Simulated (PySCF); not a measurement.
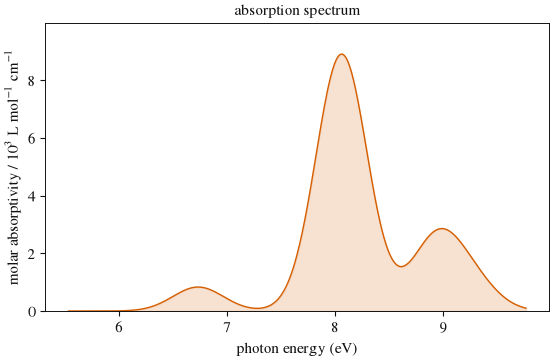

Computed absorption of C₃H₉N, SMILES CC(C)N. Vertical TDDFT excitations, CAM-B3LYP/def2-SVPD (IEF-PCM methanol), PySCF, at a PBE0-D3(BJ)/def2-SVP geometry (no frequency check). Only the first 6 singlet excitations are included; each is broadened by a Gaussian of 1/e half-width 0.33 eV.

Q: Does any vertical transition fall in the visible?

A: No singlet lies below 3.1 eV (beyond 400 nm), so at this level no vertical transition falls in the visible.

Q: Where is the maximum of the broadened curve, and how high is it?

A: At about 8.1 eV (154 nm), with ε near 8900 L mol⁻¹ cm⁻¹.

Q: List the transitions behind the spectrum.

A:
```tsv
state	E (eV)	λ (nm)	f	main character
S1	6.73	184	0.017	HOMO → LUMO (78 %)
S2	7.96	156	0.003	HOMO → LUMO+1 (81 %)
S3	8.01	155	0.061	HOMO → LUMO+3 (59 %)
S4	8.09	153	0.120	HOMO → LUMO+2 (64 %)
S5	8.93	139	0.050	HOMO → LUMO+5 (75 %)
S6	9.26	134	0.019	HOMO → LUMO+4 (76 %)
```

Known limits of this run: states above the negative HOMO energy depend on the basis; core orbitals are frozen in the response.

Timing: the TDDFT CAM-B3LYP/def2-SVPD run behind this (13 atoms in its input) needed 30 s of wall time on one thread (processor not recorded).
